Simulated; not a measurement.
# 1T-VClI monolayer in a perpendicular field, part 2 of 4

Aim: how the 1T-VClI monolayer screens a field along its normal, and what the field does to its bands. A positive field points along +c.

Plane-wave DFT, PBEsol-D3(BJ), built-in PAW.

So far. Step 2 (Relaxation): The lattice constant a goes from 3.783 to 3.761 Å.

## Step 3: Single point, field 0

A sawtooth potential applies the field, turning back in the middle of the vacuum. With the dipole correction the typed value is the field outside the slab. The induced dipole is small, so the SCF threshold is tight.

The cell differs from the one that the last finished run ended in (c 37.156 → 20.899 Å).

input.yaml reads:

```yaml
crystal:
  lattice:
    - [3.7611862878, 0.0, 0.0]
    - [-1.8805931439, 3.2572828736, 0.0]
    - [0.0, 0.0, 20.8992730646]
  atoms:
    - { symbol: I, position: [0.6666666667, 0.3333333333, 0.4306369878], spin: -0.03 }
    - { symbol: V, position: [0.0, 0.0, 0.5112408972], spin: 2.42 }
    - { symbol: Cl, position: [0.3333333333, 0.6666666667, 0.5693630122], spin: 0.01 }
magnetization:
  spin_polarized: true
kpoints:
  mp_grid: { grid: [12, 12, 1] }
  band_path:
    path: [[0, 0, 0], [0.5, 0, 0], [0.33333333, 0.33333333, 0], [0, 0, 0]]
    npoints: 16
hamiltonian:
  xc: pbesol
  dispersion: d3bj
scf:
  occupations: { method: fermi_dirac, width: 0.02585 }
  convergence: { dr2_threshold: 1.0e-10 }
efield:
  axis: 3
  dipole_correction: true
  ramp_position: 0.97
  ramp_width: 0.06
  amplitude: 0
output:
  dos: { projected: true, e_range: [-6, 5] }
  bader: true
  write_potential: true
  write_density: true
  volumetric_format: npy
  elf: true
```

Command:

```console
$ dft run input.yaml --threads 4 --pin off --max-ram 6144MiB --backend cpu --events-out ev --progress --plain --runs-dir out
```

Numbers of over 12 decimals in the logs are rounded to 6 here.

The log of the run:

```text
[...]
Crystal: 3 atoms, lattice volume = 256.042 Å³
Basis set: ecut = 420 eV, 5025 PW (Γ)
Bands: 24, of which v1, the nominal top of the filled ones, is band 19 counted from 1 (18 counted from 0)
Symmetry: 6 space group operations
k-points: 19 of 144 (time reversal used)
[...]
Starting moments: Σ|m| = 2.46 μB on 3 of 3 sites
[...]
SCF iter   1: F=—  HF=-11379.797554 eV  |F-HF|=—  |Δ(HF+E_count)|=         —  Δρ=2.26e-2 (↑2.26e-2 ↓7.10e-3)  dr2=1.63e0  dr2_m=4.11e-1  M=3.000 μB ∫|m|=3.127 μB  β_m=1.00  ethr=3.10e-3  p=-0.000 e·Å  D=-1.37e-6 V/Å  ΔV_dip=0.00 eV  dr2_dipole=2.69e-2  V_vac-E_F(+/−)=4.42/4.42 eV  ⟨swp⟩=11.4  Hψ=5770  notcnv=0
[...]
efield: sawtooth ramp at fractional position 0.9700 (set: `efield.ramp_position`, or a place that a band, a saddle search or an elastic batch's reference lends), width 0.0600; the density the first Hamiltonian is built on has a dipole p = -0.000 e·Å; the dipole correction subtracts the counter field D = -1.37e-6 V/Å, which shifts the + side's vacuum level by +0.00 eV against the − side's; the planar-averaged density in the ramp window peaks in size at 8.2e-6 e/Å³
[...]
SCF iter   2: F=—  HF=-11380.447146 eV  |F-HF|=—  |Δ(HF+E_count)|=   6.50e-1  Δρ=6.51e-3 (↑6.51e-3 ↓6.10e-3)  dr2=2.95e-1  dr2_m=9.64e-3  M=3.000 μB ∫|m|=3.137 μB  β_m=1.00  ethr=3.10e-3  p=-0.037 e·Å  D=-2.61e-2 V/Å  ΔV_dip=0.54 eV  dr2_dipole=5.69e-5  V_vac-E_F(+/−)=4.19/3.64 eV  ⟨swp⟩=3.5  Hψ=1885  notcnv=0  defer=36  κ⁻¹=1.0e0(r=1)
density mixer auto → broyden: gapped, with many states about μ (density of states about μ 0.59 of a free-electron gas's, 30 screened modes)
SCF iter   3: F=—  HF=-11380.743388 eV  |F-HF|=—  |Δ(HF+E_count)|=         —  Δρ=4.95e-3 (↑4.95e-3 ↓4.13e-3)  dr2=1.10e-1  dr2_m=1.71e-3  M=3.000 μB ∫|m|=3.101 μB  β_m=1.00  ethr=7.97e-4  p=-0.038 e·Å  D=-2.69e-2 V/Å  ΔV_dip=0.56 eV  dr2_dipole=3.78e-3  V_vac-E_F(+/−)=3.54/2.97 eV  ⟨swp⟩=2.8  Hψ=1298  notcnv=0  defer=36  κ⁻¹=1.0e0(r=1)
[...]
SCF iter  17: F=-11381.056073 eV  HF=-11381.056073 eV  |F-HF|=5.46e-12  |Δ(HF+E_count)|=  7.82e-11  Δρ=3.12e-8 (↑3.12e-8 ↓3.12e-8)  dr2=1.31e-11  dr2_m=6.61e-14  M=3.000 μB ∫|m|=3.140 μB  ethr=1.00e-12  p=-0.035 e·Å  D=-2.47e-2 V/Å  ΔV_dip=0.52 eV  dr2_dipole=5.27e-13  V_vac-E_F(+/−)=4.03/3.51 eV  ⟨swp⟩=6.5  Hψ=3411  notcnv=0
SCF 1 converged in 17 iterations: F = -11381.056073 eV  dr2 = 1.31e-11
[...]
this state was not tested for a lower state beside it, because the mixer in use, unlike msr1, does not test its closes by its own steps (another_mixer; see scf.mixing.algorithm and scf.lower_state_search)
NSCF: frozen V_eff on 49 k-points
efield: sawtooth ramp at fractional position 0.9700 (kept from the solve that this one continues, or follows in the run), width 0.0600; the density the first Hamiltonian is built on has a dipole p = -0.035 e·Å; the dipole correction subtracts the counter field D = -2.47e-2 V/Å, which shifts the + side's vacuum level by +0.52 eV against the − side's; the planar-averaged density in the ramp window peaks in size at 7.8e-6 e/Å³
SCF converged after 17 iterations
Magnetization: 3.0000 μB (20.0000 up, 17.0000 down)
Absolute magnetization: 3.1413 μB (∫|ρ↑−ρ↓|, with the PAW one-centre terms)
[...]
Per-site moments (μB) at R_I (Å): [(-0.026124, 1.133682), (2.422151, 1.026373), (0.00698373, 1.026373)]
Free energy (F): -11381.056073 eV
[...]
Internal energy: -11381.056073 eV  (E = F + TS)
E sigma→0 (E₀):  -11381.056073 eV
Fermi energy:    0.031298 eV
Dipole field:    D = -0.024730 V/Å  (p = -0.034993 e·Å, saw-weighted, corrected)
Work function:   Φ+ = 4.0307 eV   Φ− = 3.5138 eV
Levels:          The Fermi level and band energies are counted from a zero that moves with the ramp; work functions are not
[...]
--- Band table (eV; the first three rows and the last of 38) ---
  k-point 0 ↑: bands = [... 15 lower, -2.4881, -2.4881, -1.2267, -1.2267, -0.8523, 1.1459, 1.1459, 2.1209, ... 1 higher]
  k-point 1 ↑: bands = [... 15 lower, -2.9219, -2.6347, -1.1921, -1.1057, -0.7540, 0.9166, 1.1021, 2.3549, ... 1 higher]
  k-point 2 ↑: bands = [... 15 lower, -3.5938, -2.9362, -1.2342, -0.8872, -0.6068, 0.6314, 1.0233, 2.8948, ... 1 higher]
  k-point 18 ↓: bands = [... 15 lower, -4.6066, -4.0184, 1.6342, 1.6363, 1.7593, 2.1093, 2.6257, 4.6428, ... 1 higher]
--- Bader charges: 3 sites ---
  site symbol  charge [e]  shift [e]    m [muB]
     0      I     -0.4940     0.0001     0.1030
     1      V      1.1801     0.0010     2.7370
     2     Cl     -0.6861     0.0009     0.1599
  estimated error of the sums over rays = 3.2e-4 e
```

Run time: 22 s. Hardware: 4 threads of Intel Xeon Platinum 8259CL at 2.50GHz (Skylake/Cascade Lake), shared host; peak memory 0.94 GiB.

Numbers from this step:

```yaml
gap_on_the_k_mesh: 1.012 eV
dipole_along_the_normal: -0.03499 e·Å
gap_along_the_path: 1.012 eV
step_between_the_vacuum_levels: 0.5168 eV
ionisation_energy_upper_face: 4.547 eV
electron_affinity_upper_face: 3.535 eV
ionisation_energy_lower_face: 4.030 eV
gap_the_smaller_of_path_and_mesh: 1.012 eV
```

Running mean over a fixed 2.8 Å (it still follows the layers) of the planar mean; the ramp of the sawtooth is left out. The electron's electrostatic potential energy less the Fermi level by z:

| z (Å) | electron's electrostatic potential energy less the Fermi level (eV) |
| --- | --- |
| 3 | 3.51 |
| 4 | 3.51 |
| 5 | 3.51 |
| 6 | 3.45 |
| 7 | 2.37 |
| 8 | -0.411 |
| 9 | -3.57 |
| 10 | -5.72 |
| 11 | -6.54 |
| 12 | -3.75 |
| 13 | 0.337 |
| 14 | 3.66 |
| 15 | 4.02 |
| 16 | 4.03 |
| 17 | 4.03 |

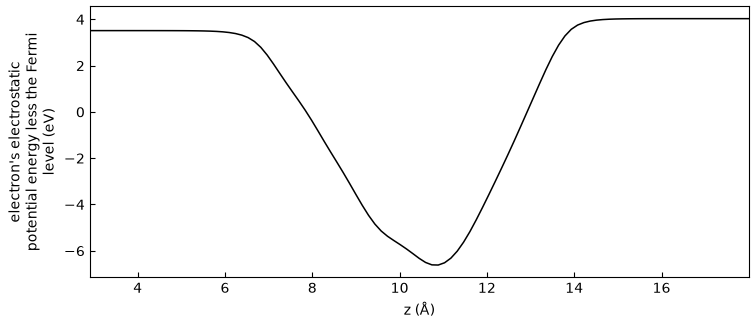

Electron's electrostatic potential energy less the Fermi level, plotted against z.

The density of states has structure finer than the step of the table below, so its rows give means over 0.5 eV, whole bins alone (the curve runs from -6 to 2.49 eV). Peaks (eV: height): total -5.45: 6.60, -5.15: 7.96, -4.95: 12.2, -0.57: 13.4, 1.09: 6.33, 1.22: 8.42, 2.05: 6.61; up -5.45: 5.02, -5.15: 7.96, -1.18: 4.78, -0.71: 6.26, -0.57: 13.4, 0.62: 5.30, 1.22: 7.48; down -5.31: 3.79, -4.95: 11.9, 1.09: 4.30, 1.64: 4.90, 1.86: 5.34, 2.05: 6.61, 2.19: 5.40.

Table of density of states by energy, zero at the Fermi level of the run, which the smearing sets inside the gap; means over each step; values in states/eV a cell:

| energy (eV) | total | up | down |
| --- | --- | --- | --- |
| -5.5 | 3.35 | 1.62 | 1.73 |
| -5.0 | 3.76 | 1.71 | 2.05 |
| -4.5 | 1.51 | 0.951 | 0.558 |
| -4.0 | 4.06 | 2.09 | 1.97 |
| -3.5 | 2.15 | 0.908 | 1.24 |
| -3.0 | 0.867 | 0.367 | 0.500 |
| -2.5 | 0.330 | 0.0858 | 0.244 |
| -2.0 | 0 | 0 | 0 |
| -1.5 | 0.902 | 0.902 | 0 |
| -1.0 | 2.07 | 2.07 | 0 |
| -0.5 | 2.70 | 2.70 | 0 |
| 0.0 | 0 | 0 | 0 |
| 0.5 | 1.73 | 1.39 | 0.333 |
| 1.0 | 4.28 | 2.72 | 1.56 |
| 1.5 | 1.94 | 0 | 1.94 |
| 2.0 | 4.23 | 0.0199 | 4.21 |

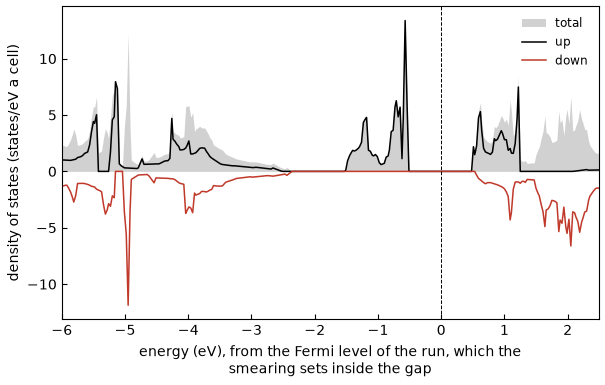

Density of states, plotted against energy. Down spins are drawn negative.

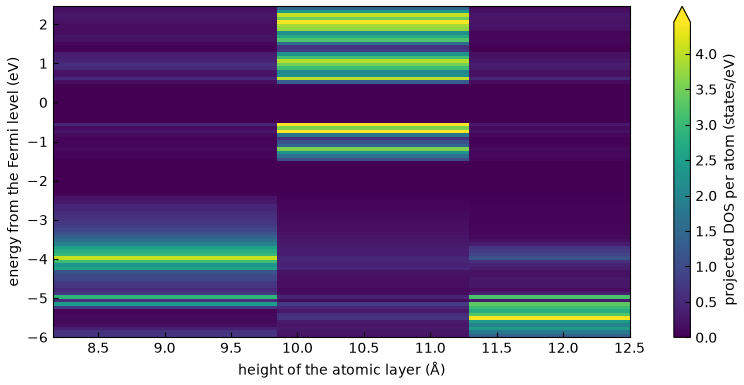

Projected DOS per atom over height of the atomic layer and energy from the Fermi level. Layers: I V Cl from below.

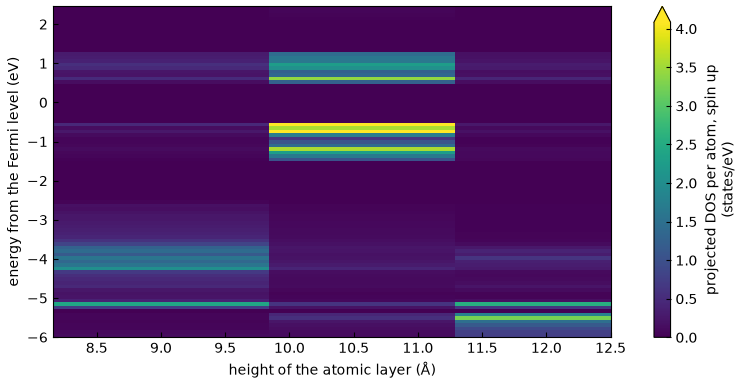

Projected DOS per atom, spin up over height of the atomic layer and energy from the Fermi level. Layers: I V Cl from below.

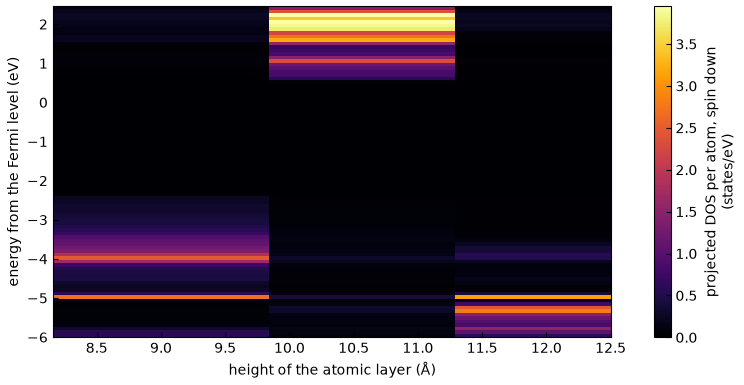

Projected DOS per atom, spin down over height of the atomic layer and energy from the Fermi level. Layers: I V Cl from below.

Deep bands are left out, so band numbers here count from the lowest band kept and differ from the log's. Electronic bands along the path, in eV, zero at the Fermi level of the run, which the smearing sets inside the gap; # counts the bands kept:

| point | up #8 | up #9 | up #10 | up #11 | down #7 | down #8 | down #9 | down #10 |
| --- | --- | --- | --- | --- | --- | --- | --- | --- |
| Γ | -1.26 | -0.88 | 1.11 | 1.11 | 1.11 | 1.11 | 1.47 | 2.34 |
| M | -0.64 | -0.61 | 1.04 | 1.19 | 0.54 | 1.93 | 2.08 | 2.50 |
| K | -0.83 | -0.52 | 0.50 | 1.23 | 1.60 | 1.60 | 1.73 | 2.08 |
| Γ | -1.26 | -0.88 | 1.11 | 1.11 | 1.11 | 1.11 | 1.47 | 2.34 |

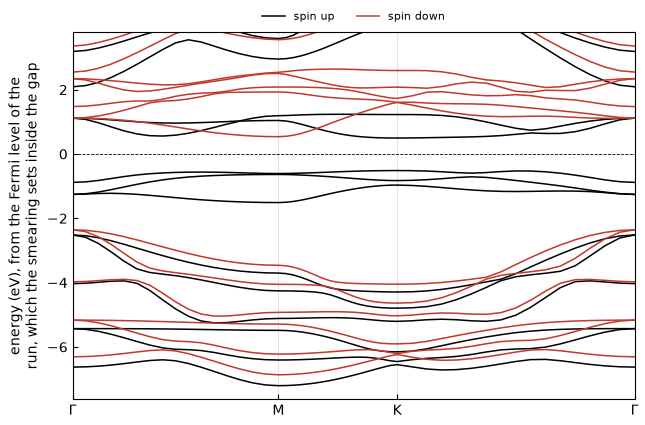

Electronic bands along the path; the two colours are the two spins.

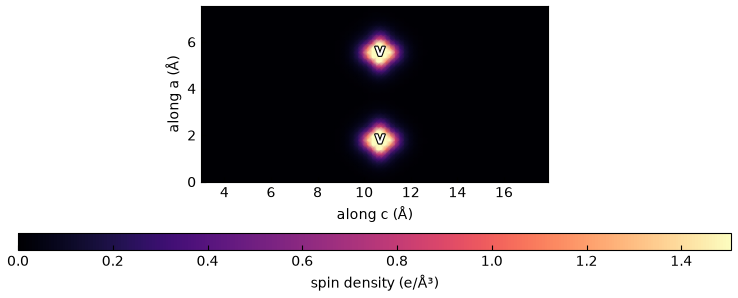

Spin density in the ca plane at fractional y = 0.000, with atoms of V within 0.2 Å of it. The map starts off the cell's origin, so that atoms lie inside it. The far vacuum is left out of the map.

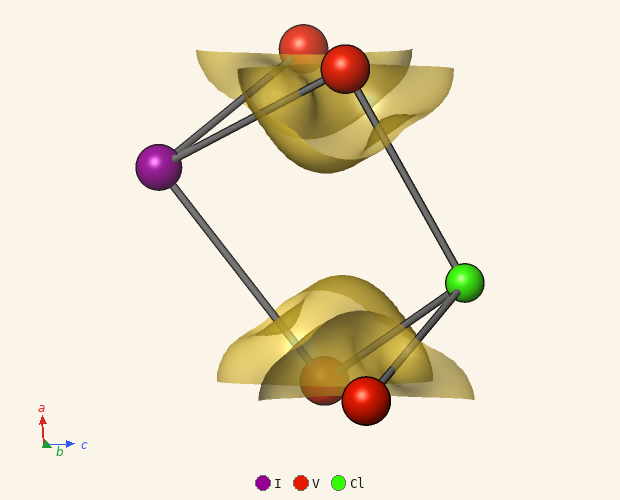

Surface of spin density = 0.15 e/Å³, which holds about 70 % of the integral of its size.

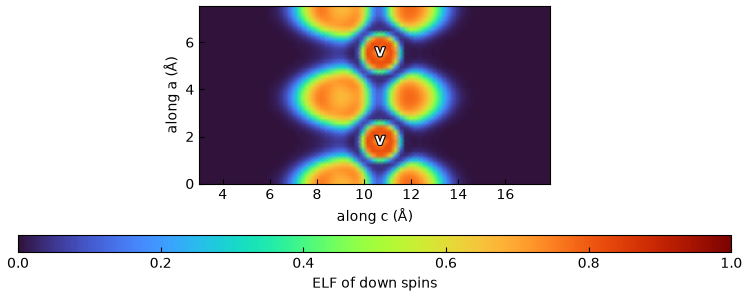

ELF of down spins in the ca plane at fractional y = 0.000, with atoms of V within 0.2 Å of it. It is the smooth field of the valence electrons, not physical close to the nuclei. The map starts off the cell's origin, so that atoms lie inside it. The far vacuum is left out of the map.

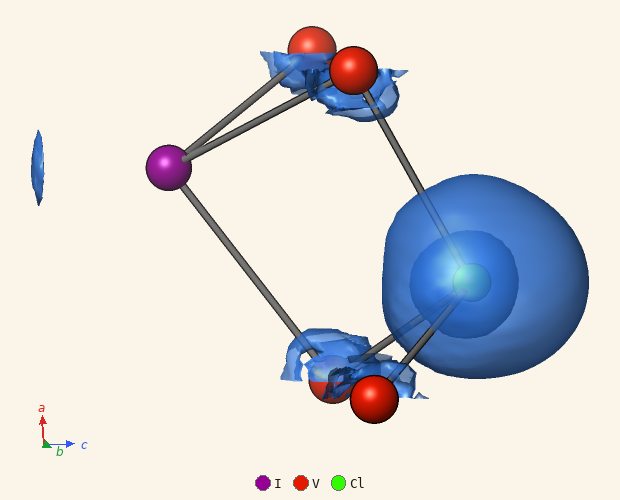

Surface of ELF of down spins = 0.82.

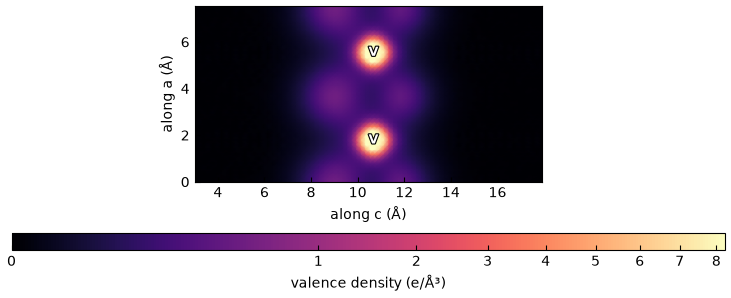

Valence density in the ca plane at fractional y = 0.000, with atoms of V within 0.2 Å of it. It is the smooth field of the valence electrons, not physical close to the nuclei. The map starts off the cell's origin, so that atoms lie inside it. The colour scale is stretched toward low values. The far vacuum is left out of the map.

The gap is 1.01 eV, with the valence edge 4.55 eV and the conduction edge 3.54 eV under the upper vacuum level. Spin-orbit coupling, left out in this run, matters for the bands of elements this heavy.

## Step 4: Single point, field 0.05 V/Å

Changes to input.yaml since step 3:

```diff
@@ -27,6 +27,4 @@
   ramp_width: 0.06
-  amplitude: 0
+  amplitude: 0.05
 output:
-  dos: { projected: true, e_range: [-6, 5] }
-  bader: true
   write_potential: true
@@ -34,2 +32 @@
   volumetric_format: npy
-  elf: true
```

The log of the run:

```text
[...]
Crystal: 3 atoms, lattice volume = 256.042 Å³
Basis set: ecut = 420 eV, 5025 PW (Γ)
Bands: 24, of which v1, the nominal top of the filled ones, is band 19 counted from 1 (18 counted from 0)
Symmetry: 6 space group operations
k-points: 19 of 144 (time reversal used)
[...]
Starting moments: Σ|m| = 2.46 μB on 3 of 3 sites
[...]
k-point 1 ↑: bands = [... 15 lower, -2.9361, -2.6487, -1.2014, -1.1152, -0.7626, 0.9069, 1.0919, 2.3336, ... 1 higher]
  k-point 2 ↑: bands = [... 15 lower, -3.6073, -2.9506, -1.2433, -0.8968, -0.6159, 0.6220, 1.0132, 2.8580, ... 1 higher]
  k-point 18 ↓: bands = [... 15 lower, -4.6109, -4.0367, 1.6239, 1.6286, 1.7463, 2.1002, 2.6171, 4.6161, ... 1 higher]
[key lines of the parts left out:]
SCF converged after 17 iterations
Magnetization: 3.0000 μB (20.0000 up, 17.0000 down)
Free energy (F): -11381.054718 eV
Fermi energy:    0.021238 eV
Dipole field:    D = -0.013579 V/Å  (p = -0.019214 e·Å, saw-weighted, corrected)
```

Run time: 14 s. Hardware: 4 threads; peak memory 0.93 GiB.

The dipole is -0.0192 e·Å, 0.0158 e·Å from its value without field, and the gap 1.010 eV.

## Step 5: Single point, field -0.05 V/Å

Changes to input.yaml since step 4:

```diff
@@ -27,3 +27,3 @@
   ramp_width: 0.06
-  amplitude: 0.05
+  amplitude: -0.05
 output:
```

The log of the run:

```text
[...]
Crystal: 3 atoms, lattice volume = 256.042 Å³
Basis set: ecut = 420 eV, 5025 PW (Γ)
Bands: 24, of which v1, the nominal top of the filled ones, is band 19 counted from 1 (18 counted from 0)
Symmetry: 6 space group operations
k-points: 19 of 144 (time reversal used)
[...]
Starting moments: Σ|m| = 2.46 μB on 3 of 3 sites
[...]
k-point 1 ↑: bands = [... 15 lower, -2.9079, -2.6209, -1.1830, -1.0964, -0.7456, 0.9261, 1.1121, 2.3694, ... 1 higher]
  k-point 2 ↑: bands = [... 15 lower, -3.5805, -2.9220, -1.2254, -0.8778, -0.5981, 0.6406, 1.0332, 2.9198, ... 1 higher]
  k-point 18 ↓: bands = [... 15 lower, -4.6023, -4.0003, 1.6438, 1.6443, 1.7721, 2.1181, 2.6341, 4.6689, ... 1 higher]
[key lines of the parts left out:]
SCF converged after 17 iterations
Magnetization: 3.0000 μB (20.0000 up, 17.0000 down)
Free energy (F): -11381.058217 eV
Fermi energy:    0.041118 eV
Dipole field:    D = -0.035874 V/Å  (p = -0.050761 e·Å, saw-weighted, corrected)
```

It took 14 s on 4 threads; peak memory 0.93 GiB.

The dipole is -0.0508 e·Å, -0.0158 e·Å from its value without field, and the gap 1.013 eV.

## Step 6: Single point, field 0.1 V/Å

Changes to input.yaml since step 5:

```diff
@@ -27,3 +27,3 @@
   ramp_width: 0.06
-  amplitude: -0.05
+  amplitude: 0.1
 output:
```

The log of the run:

```text
[...]
Crystal: 3 atoms, lattice volume = 256.042 Å³
Basis set: ecut = 420 eV, 5025 PW (Γ)
Bands: 24, of which v1, the nominal top of the filled ones, is band 19 counted from 1 (18 counted from 0)
Symmetry: 6 space group operations
k-points: 19 of 144 (time reversal used)
[...]
Starting moments: Σ|m| = 2.46 μB on 3 of 3 sites
[...]
k-point 1 ↑: bands = [... 15 lower, -2.9506, -2.6629, -1.2110, -1.1248, -0.7714, 0.8969, 1.0814, 2.3041, ... 1 higher]
  k-point 2 ↑: bands = [... 15 lower, -3.6210, -2.9652, -1.2527, -0.9066, -0.6251, 0.6123, 1.0029, 2.8074, ... 1 higher]
  k-point 18 ↓: bands = [... 15 lower, -4.6153, -4.0552, 1.6134, 1.6207, 1.7330, 2.0910, 2.6082, 4.5888, ... 1 higher]
[key lines of the parts left out:]
SCF converged after 17 iterations
Magnetization: 3.0000 μB (20.0000 up, 17.0000 down)
Free energy (F): -11381.054152 eV
Fermi energy:    0.010937 eV
Dipole field:    D = -0.002419 V/Å  (p = -0.003423 e·Å, saw-weighted, corrected)
```

Run time: 14 s. Hardware: 4 threads; peak memory 0.93 GiB; 53 s of CPU time.

The dipole is -0.00342 e·Å, 0.0316 e·Å from its value without field, and the gap 1.008 eV.

(Continued in part 3 of 4.)

[Logs are printed without paths, hosts, clocks, repeated set-up lines and the standing remarks that a program may print on its own settings, such as how far it seeks lower states.]

[Hosts, paths, dates, database ids (printed as entryN), source tags and the programs' standing remarks are cut or masked in the printed files.]

[Maps of the electrostatic potential energy from the program leave out the sawtooth potential of an applied field or a dipole correction, so their vacuum need not be flat; planar profiles and work functions include it.]
